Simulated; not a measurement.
## Run report: HfB, geometry relaxation

The run: geometry relaxation of HfB, multiplicity 4, SMILES [B][Hf]. Method and program: UKS PBE0-D4/def2-TZVPP.

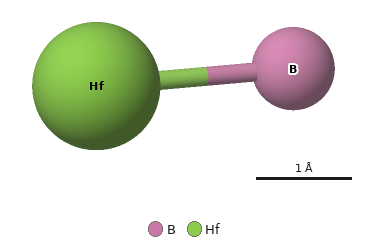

**Figure 1.** The structure as given in the input (ball-and-stick view, seen at a tilt). Sticks mark near contacts.

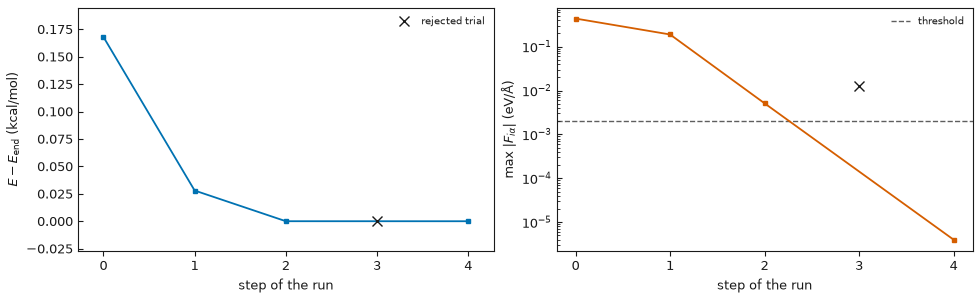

**Figure 2.** Progress of the relaxation, step by step (the first geometry is step 0 here and step 1 in the log).

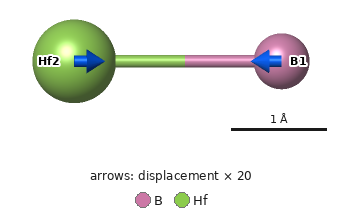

**Figure 3.** The starting structure with the displacements as blue arrows, magnified 20 times (ball-and-stick view, seen at a tilt). The two geometries are laid on each other by the best rigid fit. The largest moves after the best rigid fit, 0.016 Å, are those of B1 and Hf2. By element the largest moves are Hf 0.016 Å, B 0.016 Å. Among the contacts that change: B1–Hf2 2.183 → 2.150 Å. The energy falls by 0.17 kcal/mol in 4 geometry steps. Largest force component: 0.44 eV/Å at the start, under 0.0001 eV/Å at the end. The line search rejected the trial step at point 3 (counted from 0) and went back. (Atoms are counted from 1 in the order of the input.)

These pictures come from the run below.

## Input file
```yaml
crystal:
  periodic: [false, false, false]
  atoms:
    - { symbol: B, position_ang: [0.0, 0.0, -0.03637655] }
    - { symbol: Hf, position_ang: [0.0, 0.0, 2.14657655] }
magnetization:
  spin_polarized: true
  initial_magnetization: 3
basis:
  gaussian: { orbitals: def2-TZVPP }
hamiltonian:
  xc: pbe0
  dispersion: d4
relax:
  f_tol: 0.002
  max_steps: 150
```

Command:
```bash
dft run input.yaml --threads 2 --pin off --max-ram 5120MiB --backend cpu --events-out ev --progress --plain --runs-dir out
```

## Output
```
The last accepted step is kept in [file] (removed where the run ends without a failure and the disk answers)
Engine: dft, x86_64-unknown-linux-gnu
Functional definition: PBE0
  parameter a = 0.25
  parameter kappa = 0.804
  parameter beta = 0.06672455060314922
  exchange = (1 - a)*pbe_x(kappa = kappa, mu = beta*pi^2/3) + a*exact_x
  correlation = pbe_c(beta = beta)
573 factors; their error is unknown
mean field evaluation 1: about -1965.5667 eV, gradient 3.3e1 eV
mean field evaluation 2: about -1902.9171 eV, gradient 7.9e1 eV
mean field evaluation 4: about -1974.4709 eV, gradient 3.1e0 eV
mean field evaluation 8: about -1974.6912 eV, gradient 2.1e-1 eV
mean field evaluation 16: about -1974.7029 eV, gradient 3.1e-3 eV
mean field evaluation 32: about -1974.7235 eV, gradient 1.6e-5 eV
mean field evaluation 64: about -1973.7946 eV, gradient 2.3e-1 eV
mean field evaluation 96: about -1974.6154 eV, gradient 3.0e0 eV
mean field -1974.72347286 eV, -72.5697491118 hartree, gradient 1.5e-5 eV, S^2 4.018116; 12 other end points of the search recorded, 0 dependent functions left out
the calculation of the forces begins
reference -1974.72349624 eV, -72.5697499712 hartree; 10, 7 occupied and 77, 80 virtual orbitals, 573 factors
relax step   1: F+E_penalty+E_count = -1974.76500610 eV  Δ(F+E_penalty+E_count) = +0.000e0 eV  max|allowed force component| = 4.354e-1 eV/Å  Δτ_max = 0.0000 Å  (419 SCF iters, accepted)
these checks for a lower state are left out or cut short: starts, cluster_reference, orbital_swaps, neighbouring_geometries, increment
573 factors; their error is unknown
mean field -1974.72955851 eV, -72.5699727553 hartree, gradient 2.6e-5 eV, S^2 4.021956; 1 other end points of the search recorded, 0 dependent functions left out
the calculation of the forces begins
reference -1974.72958182 eV, -72.5699736122 hartree; 10, 7 occupied and 77, 80 virtual orbitals, 573 factors
relax step   2: F+E_penalty+E_count = -1974.77107615 eV  Δ(F+E_penalty+E_count) = -6.070e-3 eV  max|allowed force component| = 1.889e-1 eV/Å  Δτ_max = 0.0228 Å  (113 SCF iters, accepted)
these checks for a lower state are left out or cut short: starts, cluster_reference, orbital_swaps, neighbouring_geometries, increment
573 factors; their error is unknown
mean field evaluation 128: about -1974.7307 eV, gradient 6.3e-2 eV
mean field -1974.73077276 eV, -72.5700173782 hartree, gradient 1.1e-5 eV, S^2 4.021039; 1 other end points of the search recorded, 0 dependent functions left out
the calculation of the forces begins
reference -1974.73079609 eV, -72.5700182358 hartree; 10, 7 occupied and 77, 80 virtual orbitals, 573 factors
relax step   3: F+E_penalty+E_count = -1974.77228877 eV  Δ(F+E_penalty+E_count) = -1.213e-3 eV  max|allowed force component| = 5.103e-3 eV/Å  Δτ_max = 0.0063 Å  (125 SCF iters, accepted)
these checks for a lower state are left out or cut short: starts, cluster_reference, orbital_swaps, neighbouring_geometries, increment
573 factors; their error is unknown
mean field -1974.73076814 eV, -72.5700172085 hartree, gradient 2.1e-5 eV, S^2 4.020943; 1 other end points of the search recorded, 0 dependent functions left out
the calculation of the forces begins
reference -1974.73079148 eV, -72.5700180661 hartree; 10, 7 occupied and 77, 80 virtual orbitals, 573 factors
relax step   4: F+E_penalty+E_count = -1974.77228422 eV  Δ(F+E_penalty+E_count) = +4.558e-6 eV  max|allowed force component| = 1.245e-2 eV/Å  Δτ_max = 0.0006 Å  (112 SCF iters, rejected (line search))
these checks for a lower state are left out or cut short: starts, cluster_reference, orbital_swaps, neighbouring_geometries, increment
573 factors; their error is unknown
mean field evaluation 160: about -1974.7224 eV, gradient 6.0e-5 eV
mean field -1974.73077366 eV, -72.5700174114 hartree, gradient 2.5e-5 eV, S^2 4.021017; 1 other end points of the search recorded, 0 dependent functions left out
the calculation of the forces begins
reference -1974.73079700 eV, -72.5700182690 hartree; 10, 7 occupied and 77, 80 virtual orbitals, 573 factors
relax step   5: F+E_penalty+E_count = -1974.77228969 eV  Δ(F+E_penalty+E_count) = -9.164e-7 eV  max|allowed force component| = 4.262e-6 eV/Å  Δτ_max = 0.0002 Å  (114 SCF iters, accepted)
573 factors; their error is unknown
mean field evaluation 192: about -1973.9716 eV, gradient 5.7e-2 eV
mean field evaluation 224: about -1974.1171 eV, gradient 1.5e-3 eV
mean field evaluation 256: about -1974.3213 eV, gradient 3.3e0 eV
mean field evaluation 288: about -1973.3617 eV, gradient 6.6e0 eV
mean field -1974.73077366 eV, -72.5700174114 hartree, gradient 2.5e-5 eV, S^2 4.021017; 17 other end points of the search recorded, 0 dependent functions left out
the calculation of the forces begins
reference -1974.73079700 eV, -72.5700182690 hartree; 10, 7 occupied and 77, 80 virtual orbitals, 573 factors
Total energy: -1974.77231303 eV, -72.5715439550 hartree
Atom 0 at    -0.000000     0.000000    -0.020010 Å, force    -0.000000    -0.000000    -0.000004 eV/Å
Atom 1 at     0.000000    -0.000000     2.130210 Å, force     0.000000     0.000000     0.000004 eV/Å
Dipole moment:    -0.000000     0.000000     0.606459 e Å
```

## Trajectory as extended XYZ (Å, eV, eV/Å), 5 frames, from step=1 to step=5
```
2
Properties=species:S:1:pos:R:3:forces:R:3 step=1 energy=-1974.76501
B     0.0000    0.0000   -0.0364    0.0000   0.0000   0.4354
Hf    0.0000    0.0000    2.1466    0.0000   0.0000  -0.4354
2
Properties=species:S:1:pos:R:3:forces:R:3 step=2 energy=-1974.77108
B     0.0000    0.0000   -0.0135    0.0000   0.0000  -0.1889
Hf    0.0000    0.0000    2.1237    0.0000   0.0000   0.1889
2
Properties=species:S:1:pos:R:3:forces:R:3 step=3 energy=-1974.77229
B     0.0000    0.0000   -0.0198    0.0000   0.0000  -0.0051
Hf    0.0000    0.0000    2.1300    0.0000   0.0000   0.0051
2
Properties=species:S:1:pos:R:3:forces:R:3 step=4 energy=-1974.77228 accepted=F
B     0.0000    0.0000   -0.0204    0.0000   0.0000   0.0125
Hf    0.0000    0.0000    2.1306    0.0000   0.0000  -0.0125
2
Properties=species:S:1:pos:R:3:forces:R:3 step=5 energy=-1974.77229
B     0.0000    0.0000   -0.0200    0.0000   0.0000   0.0000
Hf    0.0000    0.0000    2.1302    0.0000   0.0000   0.0000
```

## Summary

| quantity | value |
| --- | --- |
| outcome | converged |
| total energy | −1974.7723 eV |
| mean-field energy | −1974.7308 eV |
| ⟨S²⟩ | 4.021 |
| SCF solution under orbital rotations | stable |
| largest force (length of the vector) at the end | under 0.001 eV/Å |
| hardware | 2 threads of Oxide Virtual Turin-like (Zen 5), 32 GiB of memory available, shared host |
| wall time | 56 s (CPU time 1.8 min) |
| peak memory | 0.25 GiB |
